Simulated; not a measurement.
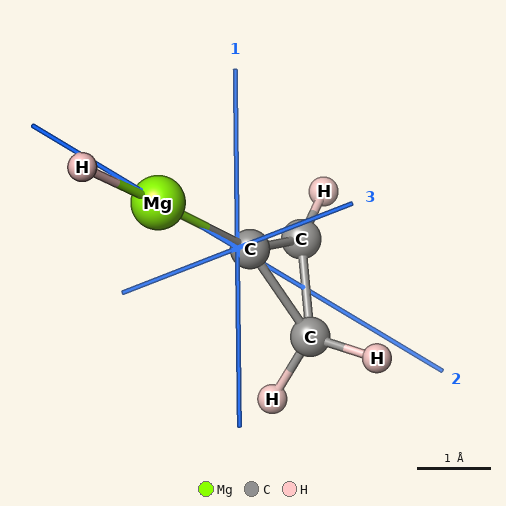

The three principal axes of inertia are drawn and numbered. Atoms fade into the background with distance from the viewer. Computed geometry: PBE-D4/def2-SVP optimisation. No frequency run is at hand to confirm it as a minimum. Masses are those of the most abundant isotopes; constants are for the rigid equilibrium geometry.

Question: Which line is the a axis (least moment of inertia), which b and which c?

Answer: a is line 2, b is line 1, c is line 3; the moments are 21.0, 158, 175 u Å².

Question: What kind of rotor is it, and what are its rotational constants in MHz?

Answer: An asymmetric top (Cs): A = 24060, B = 3202, C = 2881 MHz. Ray's parameter κ is −0.97, close to the prolate limit.

The calculation behind this (8 atoms in its input) took 28 s of wall time on 2 threads of Arm Neoverse V2. The host was shared with other jobs. The program was a development build.
